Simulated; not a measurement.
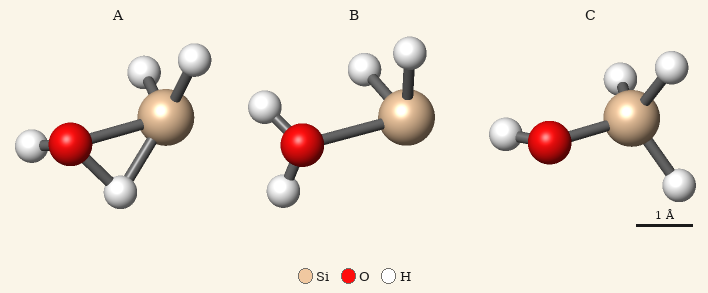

3 geometries from a converged minimum-energy path of SiH$_{4}$O, shuffled. A ball-and-stick model, seen at a tilt.

These are results of an electronic-structure code, RKS B3LYP-D4/def2-SVP, not measurements. Set-up: 5 movable images; climbing image; force threshold 0.03 eV/Å; iteration limit 60; starting path through a guess of the saddle point.

> Which frame is the top of the path?

A. In order along the path, whose images run from 0 to 6: C (image 1, +2.4 kJ/mol), A (image 4, +316.6 kJ/mol), B (image 6, +221.6 kJ/mol). A hydrogen atom shifts from one atom to another. Breaking: H–Si (1.48 → 2.61 Å). Forming: H–O (2.52 → 0.97 Å).

Cost: 2.1 min on 1 thread of AMD EPYC 7R43 64-Core Processor (Zen 3) (shared host), peak memory 0.11 GiB.
